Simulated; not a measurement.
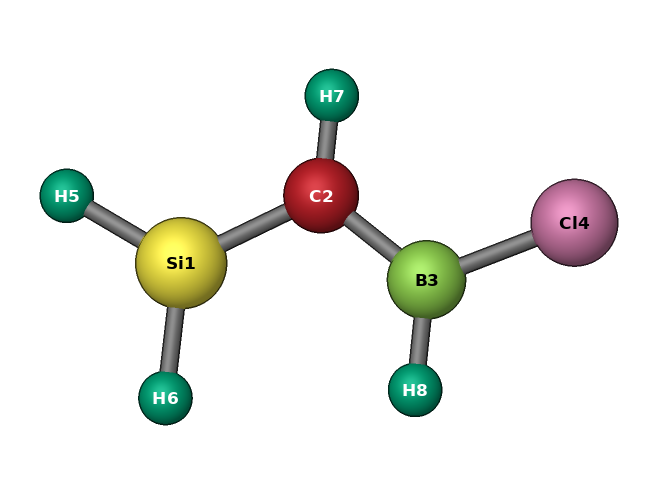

The questions are on Mulliken charges. The computed structure is the end point of a PBE-D4/def2-SVP optimisation. No frequency run is at hand to confirm it as a minimum. Level of theory: RKS PBE-D4/def2-SVP.

> Which atom carries the highest charge (most positive or least negative)?

Si1 (0.27 e).

> And the lowest?

C2 (−0.15 e).

List the Mulliken charges.

| atom | value (e) |
| --- | --- |
| Si1 | 0.27 |
| C2 | −0.15 |
| B3 | −0.05 |
| Cl4 | −0.07 |
| H5 | −0.02 |
| H6 | −0.02 |
| H7 | 0.06 |
| H8 | −0.03 |

Mulliken values depend strongly on the basis set and can even reverse the polarity of a bond.

Cost: a run of the calculation behind this (8 atoms in its input) took 14 s of wall time on 2 threads of Intel Xeon Platinum 8259CL. The host was shared, so the time is rough. The program was a development build.
